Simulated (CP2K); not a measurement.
# C2H9NOSi (SMILES OCCN[SiH3]) at PM6

Aim: the vertical ionisation energy of C2H9NOSi at PM6, from 2 runs. 

The calculation is run with CP2K 2026.2.

2 further runs of the same task are left out: 2 set aside as unsound or not needed.

**1. Starting point**

The species is C2H9NOSi (14 atoms), meant as a singlet with charge 0. As SMILES, `OCCN[SiH3]`. The shape comes from a force field and isn't a relaxed structure. This is one conformer, not always the lowest.

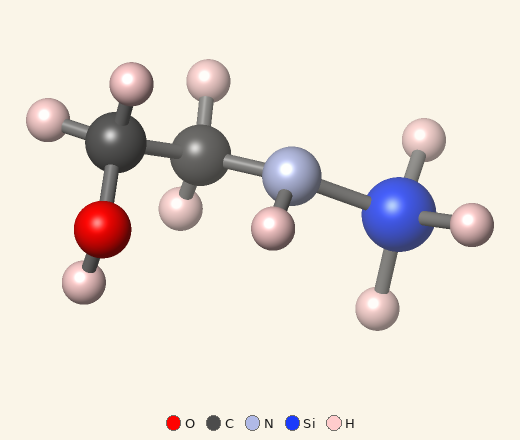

Viewed from a chosen angle; oxygen red, carbon dark grey, nitrogen light blue, silicon blue, hydrogen pink.

**2. Energy and gradient at PM6**

The input, mol.inp:

```
&GLOBAL
  PROJECT mol
  RUN_TYPE ENERGY_FORCE
  PRINT_LEVEL MEDIUM
&END GLOBAL
&FORCE_EVAL
  METHOD QS
  &DFT
    CHARGE 0
    MULTIPLICITY 1
    ! Quickstep
    &QS
      METHOD PM6
      EPS_DEFAULT 1.0E-10
      &SE
        &COULOMB
          CUTOFF [angstrom] 50
          RC_RANGE [angstrom] 0
        &END COULOMB
        &EXCHANGE
          CUTOFF [angstrom] 50
          RC_RANGE [angstrom] 0
        &END EXCHANGE
      &END SE
    &END QS
    ! isolated system
    &POISSON
      PERIODIC NONE
      POISSON_SOLVER ANALYTIC
    &END POISSON
    ! SCF settings
    &SCF
      SCF_GUESS ATOMIC
      EPS_SCF 1.0E-06
      MAX_SCF 80
      ADDED_MOS 4
      &DIAGONALIZATION
        ALGORITHM STANDARD
      &END DIAGONALIZATION
      &MIXING
        METHOD DIRECT_P_MIXING
        ALPHA 0.4
      &END MIXING
    &END SCF
    &PRINT
      &MOMENTS
        PERIODIC F
        REFERENCE COM
        MAX_MOMENT 1
      &END MOMENTS
      &MO ON
        ENERGIES T
        OCCUPATION_NUMBERS T
        NDIGITS 6
        &EACH
          QS_SCF 0
        &END EACH
        ADD_LAST NUMERIC
      &END MO
      &HIRSHFELD OFF
      &END HIRSHFELD
    &END PRINT
  &END DFT
  &SUBSYS
    &CELL
      ABC [angstrom] 15.7 17.2 16.9
      PERIODIC NONE
    &END CELL
    &COORD
      O     -1.613800     1.106800     1.189200
      C     -0.257300     1.136300     1.415700
      C      0.458700     0.577600     0.183800
      N      0.131700    -0.783000    -0.079300
      Si     0.471100    -1.711400    -1.461300
      H     -1.814900     1.711400     0.384600
      H      0.096100     2.166300     1.628400
      H     -0.026600     0.549500     2.301500
      H      1.574800     0.623800     0.426500
      H      0.272300     1.214500    -0.644300
      H     -0.958100    -0.853200     0.109600
      H     -0.059200    -3.057800    -1.248700
      H      1.894100    -1.683200    -1.587000
      H     -0.182100    -1.026700    -2.589900
    &END COORD
    &TOPOLOGY
      &CENTER_COORDINATES
      &END CENTER_COORDINATES
    &END TOPOLOGY
  &END SUBSYS
  &PRINT
    &FORCES ON
    &END FORCES
  &END PRINT
&END FORCE_EVAL
```

Started as:

```sh
$ OMP_NUM_THREADS=1 cp2k.psmp mol.inp > mol.out
```

The log of the run:

```text
CP2K| version string:                                       CP2K version 2026.2
[...]
 GLOBAL| Method name                                                        CP2K
[...]
 GLOBAL| Run type                                                   ENERGY_FORCE
[...]
                             - Atoms:                                         14
[...]
                             - Spherical basis functions:                     34
[...]
 Number of electrons:                                                         32
[...]
     1 P_Mix/Diag. 0.40E+00    0.0     0.82528172       -25.0340838178 -2.50E+01
[...]
    18 DIIS/Diag.  0.14E-06    0.0     0.00000032       -33.4892158192 -5.91E-12
  *** SCF run converged in    18 steps ***
  Core-core repulsion energy [eV]:                           2480.93736030724176
  Core Hamiltonian energy [eV]:                             -1469.18714883534767
  Two-electron integral energy [eV]:                        -3846.07623636659446
  Electronic energy [eV]:                                   -3392.22526701864490
  Total energy [eV]:                                         -911.28790671140291
  Atomic reference energy [eV]:                               909.47100255001749
  Heat of formation [kcal/mol]:                               -41.89880863923869
[...]
 SE_DIPOLE| Moment [Debye]         -0.27557147      -2.27253200       0.65364374
 SE_DIPOLE| Derivative [a.u.]       0.00000000       0.00000000       0.00000000
 ENERGY| Total FORCE_EVAL ( QS ) energy [hartree]            -33.489215819203672
 FORCES| Atomic forces [hartree/bohr]
 FORCES|   Atom     x               y               z               |f|
 FORCES|      1 -4.49649774E-02  1.07635288E-02 -1.54269715E-02   4.87410935E-02
 FORCES|      2  3.62360245E-02  1.09924720E-02  6.56533635E-03   3.84315958E-02
 FORCES|      3  4.97209405E-02  2.16060484E-02  2.50496773E-02   5.97200100E-02
 FORCES|      4 -6.37074974E-02 -2.22830636E-02  8.25205665E-03   6.79946806E-02
 FORCES|      5  2.26666845E-03 -5.90959585E-03 -1.21961864E-02   1.37407449E-02
 FORCES|      6 -2.37862675E-03 -1.00752473E-02  1.39188467E-02   1.73465492E-02
 FORCES|      7 -6.89078237E-04  2.23672257E-03  2.51066837E-04   2.35388854E-03
 FORCES|      8 -5.61117769E-03 -8.35820003E-03  9.94548881E-03   1.41512392E-02
 FORCES|      9 -4.08436742E-03  2.43746829E-03 -5.19042682E-03   7.04015905E-03
 FORCES|     10 -2.15209353E-03  1.96891268E-02 -2.29184556E-02   3.02910685E-02
 FORCES|     11  2.14276897E-02 -8.31675874E-03  5.50192187E-03   2.36344136E-02
 FORCES|     12 -1.49451797E-03 -2.69252929E-03 -1.90232888E-03   3.61968964E-03
 FORCES|     13  1.39574995E-02 -3.98688667E-03 -7.45313029E-03   1.63173592E-02
[...]
```

It took 0.97 s on 1 thread of Intel Xeon 6975P-C (Granite Rapids), shared host; peak memory 0.18 GiB.

**3. The doublet cation**

The input, mol.inp:

```
&GLOBAL
 PROJECT_NAME mol
 RUN_TYPE ENERGY_FORCE
 PRINT_LEVEL MEDIUM
&END GLOBAL

&FORCE_EVAL
 METHOD Quickstep
 &DFT
  CHARGE 1
  MULTIPLICITY 2
  LSD T
  &QS
   METHOD PM6
   EPS_DEFAULT 1.0E-10
   &SE
    &COULOMB
     CUTOFF [angstrom] 50
     RC_RANGE [angstrom] 0
    &END COULOMB
    &EXCHANGE
     CUTOFF [angstrom] 50
     RC_RANGE [angstrom] 0
    &END EXCHANGE
   &END SE
  &END QS
  ! isolated system
  &POISSON
   PERIODIC NONE
   POISSON_SOLVER ANALYTIC
  &END POISSON
  &SCF
   SCF_GUESS ATOMIC
   EPS_SCF 1.0E-06
   MAX_SCF 150
   &DIAGONALIZATION
    ALGORITHM STANDARD
   &END DIAGONALIZATION
   &MIXING
    METHOD DIRECT_P_MIXING
    ALPHA 0.4
   &END MIXING
  &END SCF
  &PRINT
   &MOMENTS
    PERIODIC F
    REFERENCE COM
    MAX_MOMENT 1
   &END MOMENTS
   &MO ON
    ENERGIES T
    OCCUPATION_NUMBERS T
    NDIGITS 6
    &EACH
     QS_SCF 0
    &END EACH
    ADD_LAST NUMERIC
   &END MO
   &HIRSHFELD OFF
   &END HIRSHFELD
  &END PRINT
 &END DFT
 &SUBSYS
  ! vacuum box
  &CELL
   ABC [angstrom] 15.7 17.2 16.9
   PERIODIC NONE
  &END CELL
  &COORD
   O     -1.613800     1.106800     1.189200
   C     -0.257300     1.136300     1.415700
   C      0.458700     0.577600     0.183800
   N      0.131700    -0.783000    -0.079300
   Si     0.471100    -1.711400    -1.461300
   H     -1.814900     1.711400     0.384600
   H      0.096100     2.166300     1.628400
   H     -0.026600     0.549500     2.301500
   H      1.574800     0.623800     0.426500
   H      0.272300     1.214500    -0.644300
   H     -0.958100    -0.853200     0.109600
   H     -0.059200    -3.057800    -1.248700
   H      1.894100    -1.683200    -1.587000
   H     -0.182100    -1.026700    -2.589900
  &END COORD
  &TOPOLOGY
   &CENTER_COORDINATES
   &END CENTER_COORDINATES
  &END TOPOLOGY
 &END SUBSYS
 ! extra output
 &PRINT
  &FORCES ON
  &END FORCES
 &END PRINT
&END FORCE_EVAL
```

Started as:

```sh
$ OMP_NUM_THREADS=1 cp2k.psmp mol.inp > mol.out
```

The log of the run:

```text
CP2K| version string:                                       CP2K version 2026.2
[...]
 GLOBAL| Method name                                                        CP2K
[...]
 GLOBAL| Run type                                                   ENERGY_FORCE
[...]
                             - Atoms:                                         14
[...]
                             - Spherical basis functions:                     34
[...]
 Number of electrons:                                                         16
[...]
     1 P_Mix/Diag. 0.40E+00    0.0     0.41108922       -24.6949179963 -2.47E+01
[...]
    21 DIIS/Diag.  0.19E-06    0.0     0.00000092       -33.1697282911 -1.58E-11
  *** SCF run converged in    21 steps ***
  Core-core repulsion energy [eV]:                           2480.93736030724176
  Core Hamiltonian energy [eV]:                             -1436.40652349146626
  Two-electron integral energy [eV]:                        -3894.25009152307393
  Electronic energy [eV]:                                   -3383.53156925300345
  Total energy [eV]:                                         -902.59420894576158
  Atomic reference energy [eV]:                               909.47100255001749
  Heat of formation [kcal/mol]:                               158.58264040551362
[...]
 SE_DIPOLE| Moment [Debye]         -1.58172343      -0.01201245       2.20781082
 SE_DIPOLE| Derivative [a.u.]       0.00000000       0.00000000       0.00000000
 ENERGY| Total FORCE_EVAL ( QS ) energy [hartree]            -33.169728291063556
 FORCES| Atomic forces [hartree/bohr]
 FORCES|   Atom     x               y               z               |f|
 FORCES|      1 -3.15280449E-02  1.49033319E-03 -1.78187750E-02   3.62456543E-02
 FORCES|      2  1.92939602E-02  1.56878083E-02  9.42898202E-03   2.65945470E-02
 FORCES|      3  4.50967166E-02 -1.26687212E-02  3.30591155E-02   5.73333712E-02
 FORCES|      4 -7.56737533E-02  5.17995423E-02  4.40340770E-02   1.01728607E-01
 FORCES|      5  3.37512125E-02 -7.26177144E-02 -8.14512510E-02   1.14222516E-01
 FORCES|      6 -6.48653290E-03 -3.68294101E-03  1.40450343E-02   1.59028976E-02
 FORCES|      7  1.88653349E-03  4.63917969E-03  4.84794893E-04   5.03150305E-03
 FORCES|      8 -4.08613627E-03 -8.03669549E-03  1.29264389E-02   1.57600066E-02
 FORCES|      9  3.30130649E-03  5.53384587E-03 -6.21934787E-03   8.95557718E-03
 FORCES|     10 -1.09581880E-03  2.06451592E-02 -2.97228475E-02   3.62059536E-02
 FORCES|     11  1.14384515E-02 -9.76309737E-03  1.42292806E-02   2.07033492E-02
 FORCES|     12 -4.07967531E-03 -9.45459161E-04  4.18221614E-03   5.91849436E-03
 FORCES|     13  1.40668566E-02  5.34229267E-04 -1.68994539E-03   1.41780736E-02
[...]
```

It took 0.9 s on 1 thread of Intel Xeon 6975P-C (Granite Rapids), shared host; peak memory 0.19 GiB.

**4. What came out**

Level: PM6.

| quantity | value |
| --- | --- |
| singlet C2H9NOSi: total energy | -33.48922 Eh |
| singlet C2H9NOSi: dipole moment | 2.38 D |
| singlet C2H9NOSi: HOMO energy | -9.40 eV |
| singlet C2H9NOSi: LUMO energy | 0.20 eV |
| singlet C2H9NOSi: HOMO–LUMO gap | 9.60 eV |
| singlet C2H9NOSi: heat of formation at this unrelaxed shape | -41.9 kcal/mol |
| singlet C2H9NOSi: largest force on an atom | 3.496 eV/Å |
| doublet cation: total energy | -33.16973 Eh |
| doublet cation: HOMO energy (highest over α and β) | -15.28 eV |
| doublet cation: heat of formation at this unrelaxed shape | 158.6 kcal/mol |
| doublet cation: largest force on an atom | 5.874 eV/Å |
| vertical ionisation energy (to the doublet cation) | 8.694 eV |

The vertical ionisation energy comes to 8.69 eV (200 kcal/mol). The largest force (singlet C2H9NOSi) is 3.50 eV/Å: the shape isn't a stationary point for this species at this level.
